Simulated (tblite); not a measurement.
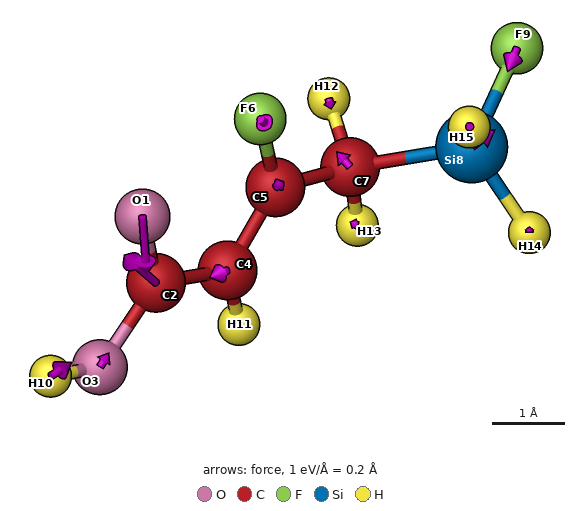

Starting geometry of C₄H₆F₂O₂Si with the computed forces as purple arrows. Style: ball-and-stick. Shown from a free direction.

All numbers below come from GFN2-xTB geometry optimisation, gas phase (tblite). 

> What follows when this structure is relaxed?

It isn't relaxed: the largest force vector, on O1, is 5.19 eV/Å. The final displacements have little in common with the starting forces (cosine between the two patterns 0.19). The atom that moves furthest after the best rigid fit is F9 (1.15 Å). By element the largest moves are F 1.15 Å, H 0.91 Å, O 0.39 Å, C 0.26 Å, Si 0.10 Å. Some distances before and after: Si8–F9 1.708 → 1.610 Å, O1–C2 1.288 → 1.203 Å, C2–O3 1.412 → 1.350 Å, C7–Si8 1.866 → 1.919 Å. Bond angles that change, for instance: C2–O3–H10 120.6° → 109.6°, O3–C2–C4 120.3° → 110.5°, C2–C4–C5 115.4° → 124.8°. Among other motions, groups turn about C7–Si8 by about 45°. After 104 geometry steps the energy has fallen by 24.2 kcal/mol. Cost: 1.2 s on 1 thread of Arm Neoverse N1, on a shared host.
